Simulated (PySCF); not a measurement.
**C₂H₆GeSi (SMILES [SiH3]C#[C][GeH3]): density, localisation and related maps**

```xyz
10

Si    2.4747   -0.1845    0.1519
C     0.6335   -0.0408    0.0223
C    -0.5725    0.0485   -0.0508
Ge   -2.4562    0.1845   -0.1561
H     2.7954   -1.5823    0.4507
H     2.9204    0.6982    1.2328
H     3.0587    0.2228   -1.1281
H    -3.0408   -0.0697    1.1928
H    -2.8314    1.5542   -0.6134
H    -2.9729   -0.8263   -1.1244
```

Geometry: GFN2-xTB.

Computed with PBE0/def2-SVPD, SCF density, gas phase (PySCF 2.14.0).

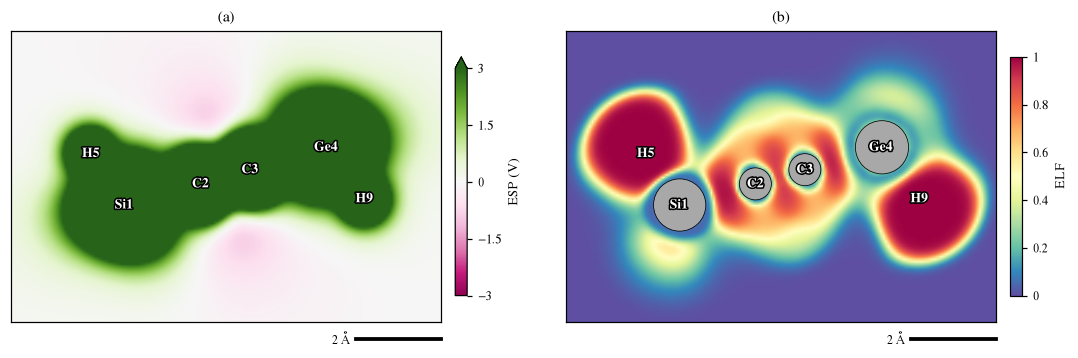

Figure 1. (a) molecular electrostatic potential; (b) ELF on the plane of atoms C3, Ge4 and H9. Grey discs cover the atomic cores in the ELF map.

**Describe what can be read from this map.**

- The section cuts through Si, C, Ge and H sites.
- C–C (1.21 Å): the ELF peaks at about 0.90 between the atoms: a multiple bond.
- C–Si (1.85 Å): the ELF peaks at about 0.95 between the atoms (a shared electron pair).
- C–Ge (1.89 Å): the ELF peaks at about 0.95 in the valence shell of C, 0.7 Å from its nucleus, and is about 0.60 at the midpoint.
- Si–H (1.46 Å): the ELF climbs to about 1 towards the hydrogen, as it does in any bond to H.
- Ge–H (1.49 Å): the ELF climbs to about 1 towards the hydrogen.
- In this plane, outside the dense part of the molecule, the potential is most negative (−0.8 V) near C3.

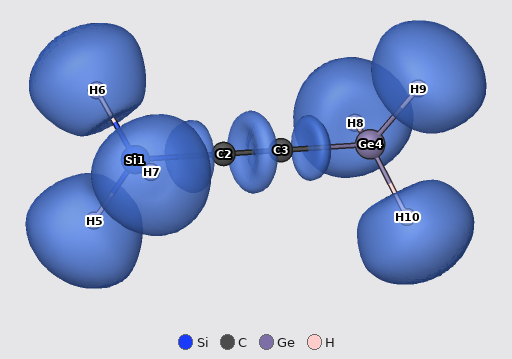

Figure 2. Isosurface of the electron localisation function at 0.85 (blue), seen at a tilt. Core shells and regions of very low density are left out.

**Where are the electrons localised?**

The ELF exceeds this value in one region between bonded C–C atoms (shared pairs), one region between bonded C–Si atoms (shared pairs), six regions around hydrogen nuclei and one lobe of the valence shell of C pointing towards Ge (polar bonds).

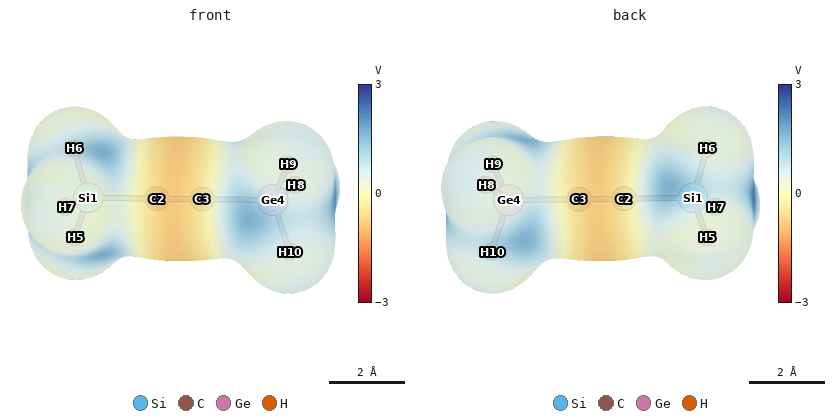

Figure 3. The molecular electrostatic potential painted on the density surface at 0.004 e/bohr³, seen from the front and from behind; red is negative and blue positive.

**Describe the electrostatic potential map.**

The most negative region (about −0.8 V) lies over C2 and C3, the most positive (about +2.1 V) over Si1 and Ge4.

**How polar is the molecule by this calculation?**

Its dipole moment is 0.18 D.

Time and hardware: the TDDFT PBE0/def2-SVPD run behind this (10 atoms in its input) took 26 s of wall time on one thread of Arm Neoverse N1, with a peak memory of 0.64 GiB. The host was shared, so the time is rough.
